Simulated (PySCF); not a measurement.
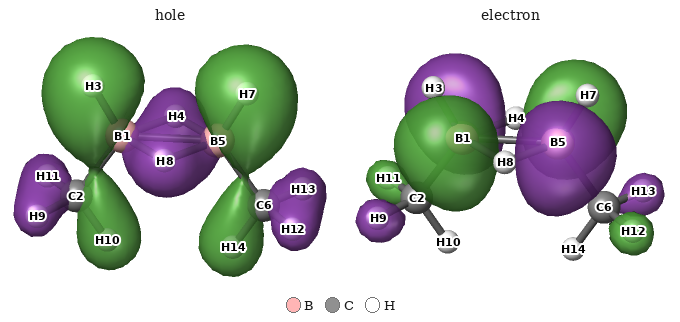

Figure 1: Diborane 1,2-di Me (C2H10B2). Leading natural transition orbital pair of S₃ (TDA singlet states); the surfaces enclose about 78 % of each orbital's density.

Level of theory: CAM-B3LYP/6-31+G* (PySCF), at a geometry from GFN2-xTB. No frequency check shows the geometry to be a minimum.

Input

```python
import numpy as np
from pyscf import gto, scf, dft, tdscf
from pyscf.scf import atom_ks, atom_hf
from scipy.linalg import block_diag

def solve(mol, dm0=None, hcore=None):
    mf = (dft.UKS if mol.spin else dft.RKS)(mol, xc='camb3lyp')
    mf.grids.level = 3
    mf = mf.density_fit(auxbasis='def2-universal-jkfit')
    mf.conv_tol, mf.max_cycle = 1e-8, 80
    if hcore is not None:
        mf.get_hcore = lambda *args: hcore
    mf.kernel(dm0)
    if not mf.converged:
        mf = mf.newton().run(mf.mo_coeff, mf.mo_occ, max_cycle=30)
    assert mf.converged, 'SCF not converged'
    return mf

mol = gto.M(atom='''
B      0.91373     0.74711    -0.00104
C      1.79831    -0.58473    -0.00002
H      1.47995     1.77919    -0.00287
H      0.00075     0.74252     0.95457
B     -0.91374     0.74709     0.00105
C     -1.79830    -0.58476     0.00001
H     -1.47998     1.77917     0.00291
H     -0.00076     0.74254    -0.95456
H      2.45025    -0.62546    -0.87353
H      1.20722    -1.49775     0.01698
H      2.45221    -0.62558     0.86790
H     -2.45226    -0.62540    -0.86791
H     -2.45023    -0.62552     0.87351
H     -1.20719    -1.49778    -0.01701
''', basis='6-31+g*', charge=0, spin=0, verbose=4)
mf = solve(mol)
td = mf.TDA()
td.nstates, td.singlet, td.conv_tol = 5, True, 1e-5
td.kernel()
td.analyze()
x, y = np.array([p[0] for p in td.xy]), np.array([p[1] + 0 * p[0] for p in td.xy])
f, mu = td.oscillator_strength(), td.transition_dipole()
nto = [td.get_nto(state=i + 1, verbose=4) for i in range(len(td.e))]
# spherically averaged free atoms, for the promolecule
atm = atom_ks.get_atm_nrks(mol, xc='camb3lyp')
pro = block_diag(*[(atm[a[0]][2] * atm[a[0]][3]) @ atm[a[0]][2].T for a in mol._atom])
np.savez('result.npz', e=td.e, f=f, ok=td.converged, w=[n[0] for n in nto], nto=[n[1] for n in nto], x=x, y=y, c=mf.mo_coeff, occ=mf.mo_occ, eps=mf.mo_energy, pro=pro, mu=mu)
```

Launched as:

```sh
OMP_NUM_THREADS=1 python input.py
```

The run took 2.2 min on 1 thread of AMD EPYC 7R43 64-Core Processor (Zen 3), with other jobs on the host, peak memory 0.59 GiB.

Q: Where does the state lie, and where do hole and electron sit?

A: 8.09 eV (153 nm), f = 0.000 (dark); the leading pair carries 99 %; hole on B1 and B5 (18 % each), H3 and H7 (15 % each) and C2 and C6 (7 % each), electron on B1 and B5 (30 % each) and H4 and H8 (7 % each); their centroids lie 0.0 Å apart; S₄ lies within 0.1 eV of it. In canonical orbitals it is mainly HOMO−1 → LUMO+1 (90 %). The HOMO–LUMO gap is 10.66 eV.
